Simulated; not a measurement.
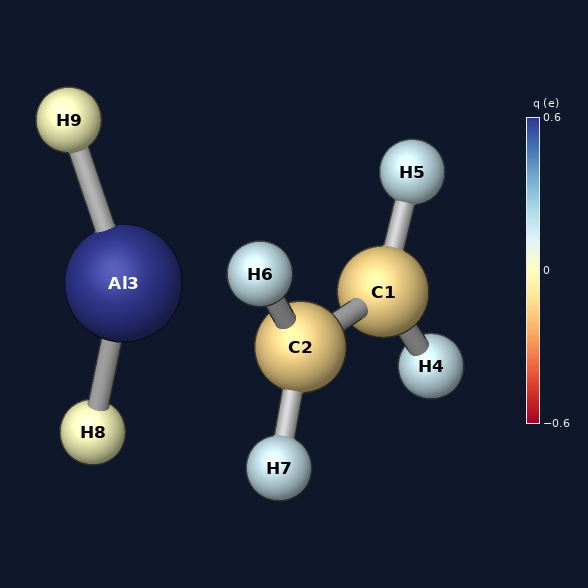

Atoms are coloured by their Mulliken charges. Charge +1, singlet. The geometry was computed by an optimisation with PBE-D4/def2-SVP. No frequency run is at hand to confirm it as a minimum. Properties computed with RKS PBE-D4/def2-SVP.

### Which atom carries the highest charge (most positive or least negative)?

Al3 (0.59 e).

### And the lowest?

C1, C2 (−0.13 e).

List the Mulliken charges.

```csv
atom,value (e)
C1,−0.13
C2,−0.13
Al3,0.59
H4,0.17
H5,0.17
H6,0.17
H7,0.17
H8,0.00
H9,0.00
```

Mulliken values depend strongly on the basis set and can even reverse the polarity of a bond.

The run behind this (9 atoms in its input) took 8.5 s (wall time) on 2 threads of Arm Neoverse V1. The host was shared, so the time is rough. The program was a development build.
